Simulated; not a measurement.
## Geometry relaxation of GeH4O

System: GeH4O.
Method: RKS r2SCAN/def2-SVP.

The input holds or restrains some coordinates. It belongs to a series of runs on one base structure; here: pulled along the bonds that form and break, towards end A. Figures and captions count atoms from 1; the log counts them from 0 in places.

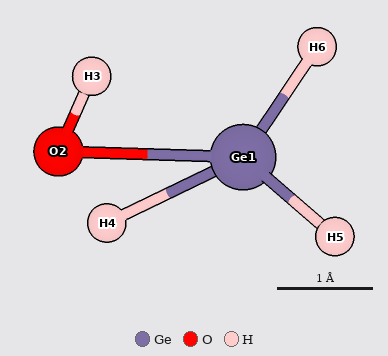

The input geometry (ball-and-stick view, seen at a tilt; atoms are numbered from 1 in the order of the input). Sticks mark near contacts. Bond lengths as drawn: Ge–H 1.55 to 1.75 Å, Ge–O 1.97 Å and H–O 1.01 Å.

The input:
```yaml
crystal:
  periodic: [false, false, false]
  atoms:
    - { symbol: Ge, position_ang: [0.0, 0.0, 0.0] }
    - { symbol: O, position_ang: [1.1168, 0.0, 1.6228] }
    - { symbol: H, position_ang: [0.2072, -0.2814, 1.96] }
    - { symbol: H, position_ang: [1.7092, 0.0, 0.376] }
    - { symbol: H, position_ang: [-0.73, 1.2648, -0.5162] }
    - { symbol: H, position_ang: [-0.73, -1.2648, -0.5162] }
basis:
  gaussian: { orbitals: def2-SVP }
hamiltonian:
  xc: r2scan
relax:
  f_tol: 0.15
  max_steps: 25
  restrain:
    - { distance: [1, 3], at: 2.21, k: 30.0 }
    - { distance: [0, 1], at: 1.77, k: 30.0 }
    - { distance: [0, 3], at: 1.55, k: 30.0 }
output:
  orbitals: {}
```

Hardware: 1 thread of Arm Neoverse V1, 24 GiB of memory available, shared host.

Launch command:
```bash
dft run input.yaml --threads 1 --pin off --max-ram 2048MiB --backend cpu --events-out ev --progress --plain --runs-dir out
```

What the program printed:
```
The last accepted step is kept in [file] (removed where the run ends without a failure and the disk answers)
Engine: dft, aarch64-unknown-linux-gnu
Functional definition: r2SCAN
  parameter k0 = 0.174
  parameter k1 = 0.065
  parameter a1 = 4.9479
  exchange = r2scan_x(k0 = k0, k1 = k1, a1 = a1)
  correlation = r2scan_c
726 factors; their error is unknown
mean field evaluation 1: about -58610.6801 eV, gradient 5.4e1 eV
mean field evaluation 2: about -58549.2692 eV, gradient 1.6e2 eV
mean field evaluation 4: about -58615.4452 eV, gradient 1.5e1 eV
mean field evaluation 8: about -58616.1766 eV, gradient 6.9e-2 eV
mean field evaluation 16: about -58616.1409 eV, gradient 4.4e-5 eV
mean field -58616.14088464 eV, -2154.1034460632 hartree, gradient 4.4e-5 eV, S^2 0.000000; 0 other end points of the search recorded, 0 dependent functions left out
the calculation of the forces begins
reference -58616.14089281 eV, -2154.1034463634 hartree; 22, 22 occupied and 44, 44 virtual orbitals, 726 factors
relax step   1: F+E_penalty+E_count = -58616.14088464 eV  Δ(F+E_penalty+E_count) = +0.000e0 eV  max|allowed force component| = 4.066e0 eV/Å  E_restraint = 11.52419035 eV  max|allowed force component, restraints' pulls added| = 2.688e1 eV/Å  Δτ_max = 0.0000 Å  (27 SCF iters, accepted)
  distance O 1 - H 3 = 1.3804 Å
  distance Ge 0 - O 1 = 1.9700 Å
  distance Ge 0 - H 3 = 1.7501 Å
these checks for a lower state are left out or cut short: starts, cluster_reference, orbital_swaps, neighbouring_geometries, increment
726 factors; their error is unknown
mean field -58617.76917652 eV, -2154.1632846862 hartree, gradient 8.1e-6 eV, S^2 0.000000; 0 other end points of the search recorded, 0 dependent functions left out
the calculation of the forces begins
reference -58617.76918473 eV, -2154.1632849879 hartree; 22, 22 occupied and 44, 44 virtual orbitals, 726 factors
relax step   2: F+E_penalty+E_count = -58617.76917652 eV  Δ(F+E_penalty+E_count) = -1.628e0 eV  max|allowed force component| = 3.162e0 eV/Å  E_restraint = 4.32829788 eV  max|allowed force component, restraints' pulls added| = 1.690e1 eV/Å  Δτ_max = 0.1990 Å  (33 SCF iters, accepted)
  distance O 1 - H 3 = 1.7118 Å
  distance Ge 0 - O 1 = 1.9510 Å
  distance Ge 0 - H 3 = 1.6371 Å
these checks for a lower state are left out or cut short: starts, cluster_reference, orbital_swaps, neighbouring_geometries, increment
726 factors; their error is unknown
mean field evaluation 32: about -58618.8522 eV, gradient 7.2e-6 eV
mean field -58618.85221066 eV, -2154.2030854566 hartree, gradient 7.2e-6 eV, S^2 0.000000; 0 other end points of the search recorded, 0 dependent functions left out
the calculation of the forces begins
reference -58618.85221890 eV, -2154.2030857593 hartree; 22, 22 occupied and 44, 44 virtual orbitals, 726 factors
relax step   3: F+E_penalty+E_count = -58618.85221066 eV  Δ(F+E_penalty+E_count) = -1.083e0 eV  max|allowed force component| = 3.000e0 eV/Å  E_restraint = 0.90592054 eV  max|allowed force component, restraints' pulls added| = 7.831e0 eV/Å  Δτ_max = 0.1990 Å  (33 SCF iters, accepted)
  distance O 1 - H 3 = 1.9998 Å
  distance Ge 0 - O 1 = 1.8916 Å
  distance Ge 0 - H 3 = 1.5875 Å
these checks for a lower state are left out or cut short: starts, cluster_reference, orbital_swaps, neighbouring_geometries, increment
726 factors; their error is unknown
mean field -58619.93811866 eV, -2154.2429918394 hartree, gradient 7.5e-5 eV, S^2 0.000000; 0 other end points of the search recorded, 0 dependent functions left out
the calculation of the forces begins
reference -58619.93812700 eV, -2154.2429921460 hartree; 22, 22 occupied and 44, 44 virtual orbitals, 726 factors
relax step   4: F+E_penalty+E_count = -58619.93811866 eV  Δ(F+E_penalty+E_count) = -1.086e0 eV  max|allowed force component| = 1.801e0 eV/Å  E_restraint = 0.02231471 eV  max|allowed force component, restraints' pulls added| = 2.200e0 eV/Å  Δτ_max = 0.1948 Å  (31 SCF iters, accepted)
  distance O 1 - H 3 = 2.2058 Å
  distance Ge 0 - O 1 = 1.8069 Å
  distance Ge 0 - H 3 = 1.5605 Å
these checks for a lower state are left out or cut short: starts, cluster_reference, orbital_swaps, neighbouring_geometries, increment
726 factors; their error is unknown
mean field -58620.21826936 eV, -2154.2532871879 hartree, gradient 6.8e-5 eV, S^2 0.000000; 0 other end points of the search recorded, 0 dependent functions left out
the calculation of the forces begins
reference -58620.21827778 eV, -2154.2532874973 hartree; 22, 22 occupied and 44, 44 virtual orbitals, 726 factors
relax step   5: F+E_penalty+E_count = -58620.21826936 eV  Δ(F+E_penalty+E_count) = -2.802e-1 eV  max|allowed force component| = 2.789e0 eV/Å  E_restraint = 0.06047686 eV  max|allowed force component, restraints' pulls added| = 2.085e0 eV/Å  Δτ_max = 0.1943 Å  (29 SCF iters, accepted)
  distance O 1 - H 3 = 2.2718 Å
  distance Ge 0 - O 1 = 1.7738 Å
  distance Ge 0 - H 3 = 1.5359 Å
these checks for a lower state are left out or cut short: starts, cluster_reference, orbital_swaps, neighbouring_geometries, increment
726 factors; their error is unknown
mean field -58620.31496802 eV, -2154.2568407983 hartree, gradient 8.3e-5 eV, S^2 0.000000; 0 other end points of the search recorded, 0 dependent functions left out
the calculation of the forces begins
reference -58620.31497646 eV, -2154.2568411082 hartree; 22, 22 occupied and 44, 44 virtual orbitals, 726 factors
relax step   6: F+E_penalty+E_count = -58620.31496802 eV  Δ(F+E_penalty+E_count) = -9.670e-2 eV  max|allowed force component| = 1.429e0 eV/Å  E_restraint = 0.04537550 eV  max|allowed force component, restraints' pulls added| = 6.498e-1 eV/Å  Δτ_max = 0.0714 Å  (24 SCF iters, accepted)
  distance O 1 - H 3 = 2.2601 Å
  distance Ge 0 - O 1 = 1.7704 Å
  distance Ge 0 - H 3 = 1.5273 Å
these checks for a lower state are left out or cut short: starts, cluster_reference, orbital_swaps, neighbouring_geometries, increment
726 factors; their error is unknown
mean field -58620.32641191 eV, -2154.2572613532 hartree, gradient 7.4e-5 eV, S^2 0.000000; 0 other end points of the search recorded, 0 dependent functions left out
the calculation of the forces begins
reference -58620.32642036 eV, -2154.2572616639 hartree; 22, 22 occupied and 44, 44 virtual orbitals, 726 factors
relax step   7: F+E_penalty+E_count = -58620.32641191 eV  Δ(F+E_penalty+E_count) = -1.144e-2 eV  max|allowed force component| = 1.055e0 eV/Å  E_restraint = 0.04217969 eV  max|allowed force component, restraints' pulls added| = 1.973e-1 eV/Å  Δτ_max = 0.0429 Å  (23 SCF iters, accepted)
  distance O 1 - H 3 = 2.2572 Å
  distance Ge 0 - O 1 = 1.7687 Å
  distance Ge 0 - H 3 = 1.5259 Å
these checks for a lower state are left out or cut short: starts, cluster_reference, orbital_swaps, neighbouring_geometries, increment
726 factors; their error is unknown
mean field -58620.32664704 eV, -2154.2572699943 hartree, gradient 7.0e-5 eV, S^2 0.000000; 0 other end points of the search recorded, 0 dependent functions left out
the calculation of the forces begins
reference -58620.32665552 eV, -2154.2572703059 hartree; 22, 22 occupied and 44, 44 virtual orbitals, 726 factors
relax step   8: F+E_penalty+E_count = -58620.32664704 eV  Δ(F+E_penalty+E_count) = -2.351e-4 eV  max|allowed force component| = 1.090e0 eV/Å  E_restraint = 0.04059012 eV  max|allowed force component, restraints' pulls added| = 8.729e-2 eV/Å  Δτ_max = 0.0239 Å  (24 SCF iters, accepted)
  distance O 1 - H 3 = 2.2563 Å
  distance Ge 0 - O 1 = 1.7678 Å
  distance Ge 0 - H 3 = 1.5264 Å
726 factors; their error is unknown
mean field evaluation 64: about -58620.1495 eV, gradient 8.5e0 eV
```

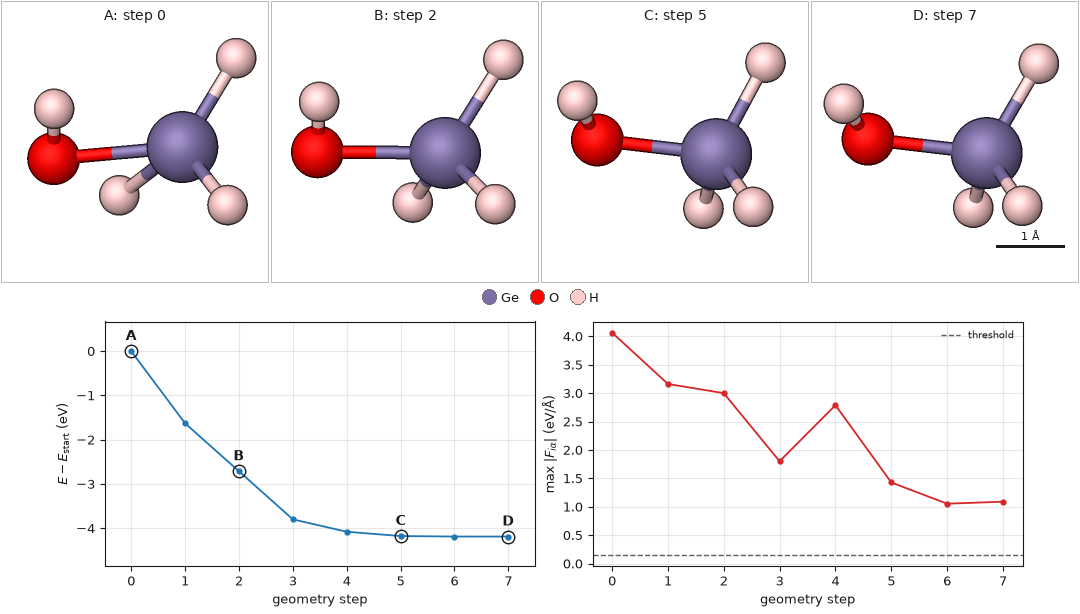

Frames of the restrained relaxation (ball-and-stick view, seen at a tilt) above the curves, on which the letters mark them (the first geometry is step 0 here and step 1 in the log).

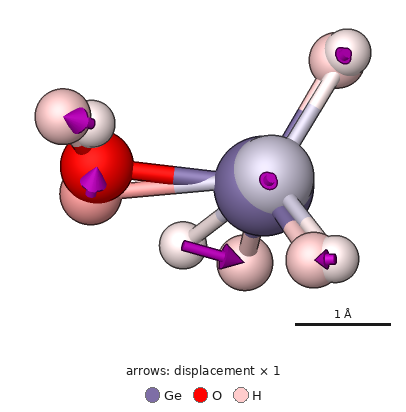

Start (faint) and end (solid) with the displacements as pink arrows, at true length (ball-and-stick view, seen at a tilt). The two geometries are laid on each other by the best rigid fit. The energy falls by 4.186 eV in 7 geometry steps. Largest force component: 4.1 eV/Å at the start, 1.1 eV/Å at the end. The atom that moves furthest after the best rigid fit is H4 (0.70 Å). By element the largest moves are H 0.70 Å, O 0.41 Å, Ge 0.23 Å. Among the contacts that change: Ge1–H4 1.750 → 1.526 Å, Ge1–O2 1.970 → 1.768 Å, O2–H3 1.010 → 0.966 Å, Ge1–H5 1.549 → 1.539 Å. Among the angles that change: O2–Ge1–H4 43.1° → 86.1°, Ge1–O2–H3 76.4° → 115.6°, O2–Ge1–H5 122.8° → 113.5°. (Atoms are counted from 1 in the order of the input.)

```
mean field -58620.32664704 eV, -2154.2572699943 hartree, gradient 7.0e-5 eV, S^2 0.000000; 1 other end points of the search recorded, 0 dependent functions left out
the calculation of the forces begins
reference -58620.32665552 eV, -2154.2572703059 hartree; 22, 22 occupied and 44, 44 virtual orbitals, 726 factors
Total energy: -58620.32665552 eV, -2154.2572703059 hartree
Atom 0 at     0.230935    -0.017973     0.006554 Å, force     0.698245     0.019206    -0.079238 eV/Å
Atom 1 at     0.720914    -0.106003     1.702772 Å, force    -0.613134    -0.081331     1.089952 eV/Å
Atom 2 at    -0.000221    -0.167803     2.343071 Å, force    -0.007352     0.000475     0.038458 eV/Å
Atom 3 at     1.722256     0.037172    -0.314086 Å, force    -0.084283     0.062104    -1.046156 eV/Å
Atom 4 at    -0.581785     1.244454    -0.332615 Å, force     0.004037     0.009348     0.000181 eV/Å
Atom 5 at    -0.518898    -1.271248    -0.479295 Å, force     0.002487    -0.009803    -0.003198 eV/Å
Dipole moment:    -0.356436    -0.007978    -0.044488 e Å
```

Trajectory as extended XYZ (Å, eV, eV/Å), 8 frames, from step=1 to step=8:
```
6
Properties=species:S:1:pos:R:3:forces:R:3 step=1 energy=-58616.14089
Ge    0.0000    0.0000    0.0000    3.5673   0.5863  -3.3992
O     1.1168    0.0000    1.6228   -4.0658  -0.2046   3.1143
H     0.2072   -0.2814    1.9600    2.0875  -0.0345   1.4906
H     1.7092    0.0000    0.3760   -1.3745  -0.2908  -3.1074
H    -0.7300    1.2648   -0.5162   -0.1485  -0.0097   0.9268
H    -0.7300   -1.2648   -0.5162   -0.0661  -0.0466   0.9748
6
Properties=species:S:1:pos:R:3:forces:R:3 step=2 energy=-58617.76918
Ge    0.1046    0.0068    0.0033    3.1622   0.4458  -1.0097
O     1.0112    0.0161    1.7308   -1.7489   0.4688  -0.2651
H     0.1738   -0.3017    2.0076   -1.3203  -0.8947   2.8564
H     1.7323   -0.0038    0.1784   -0.9467  -0.0578  -3.0648
H    -0.7256    1.2577   -0.4977    0.3642  -0.3531   0.6813
H    -0.7231   -1.2565   -0.4960    0.4896   0.3911   0.8018
6
Properties=species:S:1:pos:R:3:forces:R:3 step=3 energy=-58618.85221
Ge    0.1834    0.0136    0.0475    1.9162   0.3435  -0.6231
O     0.9164    0.0335    1.7912   -0.2429   0.8433  -1.7144
H     0.1201   -0.3253    2.0728   -2.4814  -1.3096   3.0002
H     1.7694   -0.0064   -0.0171   -0.7746   0.0460  -2.1736
H    -0.7113    1.2456   -0.4860    0.7418  -0.5402   0.6758
H    -0.7048   -1.2424   -0.4820    0.8409   0.6170   0.8351
6
Properties=species:S:1:pos:R:3:forces:R:3 step=4 energy=-58619.93812
Ge    0.2431    0.0241    0.0487    0.9270   0.0771  -0.6020
O     0.8051    0.0507    1.7657   -1.8012  -0.4854   0.1842
H     0.0364   -0.3654    2.1891    0.2803   0.1953   0.9068
H     1.7816   -0.0031   -0.2114   -0.6065   0.1013  -1.3445
H    -0.6538    1.2280   -0.4433    0.5632  -0.2185   0.3612
H    -0.6391   -1.2157   -0.4224    0.6373   0.3302   0.4943
6
Properties=species:S:1:pos:R:3:forces:R:3 step=5 energy=-58620.21827
Ge    0.2258    0.0078    0.0100    0.9536  -0.1288  -0.2179
O     0.7565   -0.1069    1.6986   -2.7890  -0.2580   2.3926
H    -0.0705   -0.2396    2.2915    2.0854   0.3191  -1.1210
H     1.7171    0.0639   -0.3529   -0.2249   0.0227  -1.0031
H    -0.5479    1.3013   -0.3598   -0.0171  -0.2599   0.0973
H    -0.5078   -1.3080   -0.3610   -0.0079   0.3050  -0.1478
6
Properties=species:S:1:pos:R:3:forces:R:3 step=6 energy=-58620.31497
Ge    0.2360   -0.0034    0.0110    0.7458  -0.0821  -0.1558
O     0.7405   -0.0983    1.7054   -1.3014  -0.1094   1.4286
H    -0.0293   -0.2084    2.3030    0.6080   0.0878  -0.2010
H     1.7254    0.0459   -0.3237   -0.1035   0.0565  -1.0600
H    -0.5751    1.2578   -0.3473    0.0168  -0.0320   0.0416
H    -0.5243   -1.2750   -0.4220    0.0343   0.0793  -0.0535
6
Properties=species:S:1:pos:R:3:forces:R:3 step=7 energy=-58620.32641
Ge    0.2315   -0.0159    0.0086    0.7279   0.0240  -0.0960
O     0.7255   -0.0934    1.7051   -0.6437  -0.0973   1.0331
H    -0.0070   -0.1849    2.3277   -0.0073   0.0112   0.1253
H     1.7214    0.0376   -0.3163   -0.0751   0.0563  -1.0548
H    -0.5771    1.2479   -0.3341   -0.0082   0.0033  -0.0047
H    -0.5211   -1.2729   -0.4647    0.0065   0.0026  -0.0030
6
Properties=species:S:1:pos:R:3:forces:R:3 step=8 energy=-58620.32665
Ge    0.2309   -0.0180    0.0066    0.6982   0.0192  -0.0792
O     0.7209   -0.1060    1.7028   -0.6131  -0.0813   1.0900
H    -0.0002   -0.1678    2.3431   -0.0074   0.0005   0.0385
H     1.7223    0.0372   -0.3141   -0.0843   0.0621  -1.0462
H    -0.5818    1.2445   -0.3326    0.0040   0.0093   0.0002
H    -0.5189   -1.2712   -0.4793    0.0025  -0.0098  -0.0032
```

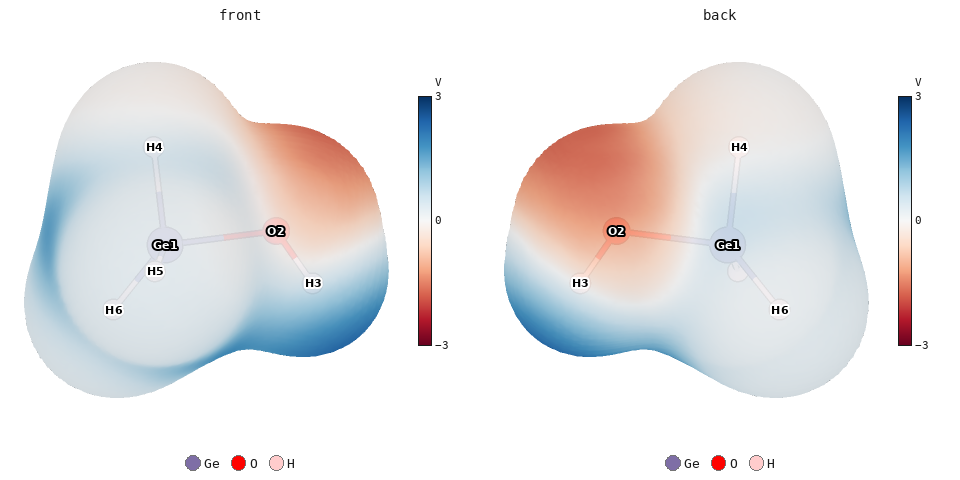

The molecular electrostatic potential painted on the density surface at 0.002 e/bohr³, seen at a tilt and from behind; the colour scale runs from red (negative) to blue (positive). A positive charge is drawn to the negative regions and a negative charge to the positive ones.

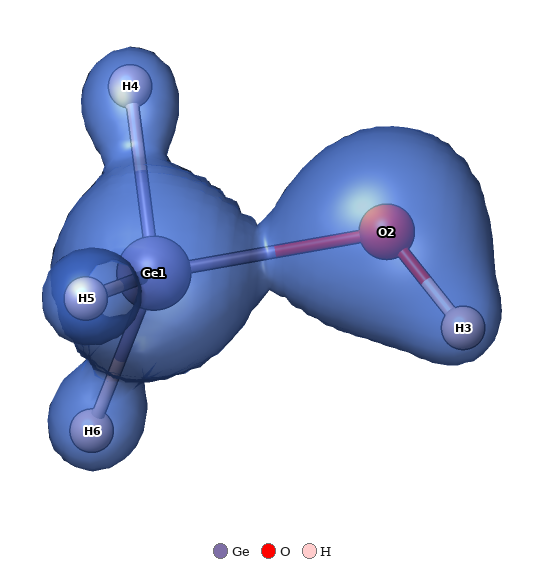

Isosurface of the total electron density at 0.8 e/Å³ (blue), seen at a tilt. At this value the surface is in one piece. On the grid the lowest density along these lines, outside the cores, is 0.93 e/Å³ (Ge–O, 1.77 Å), 2.3 e/Å³ (O–H, 0.97 Å) and 0.92 e/Å³ (Ge–H, 1.53 Å).

Summary:

| quantity | value |
| --- | --- |
| outcome | converged under the restraints of the input |
| total energy | −58620.3267 eV |
| mean-field energy | −58620.3267 eV |
| largest force (length of the vector) at the end, held atoms and coordinates included | 1.253 eV/Å |
| wall time | 25 s |
| peak memory | 0.12 GiB |
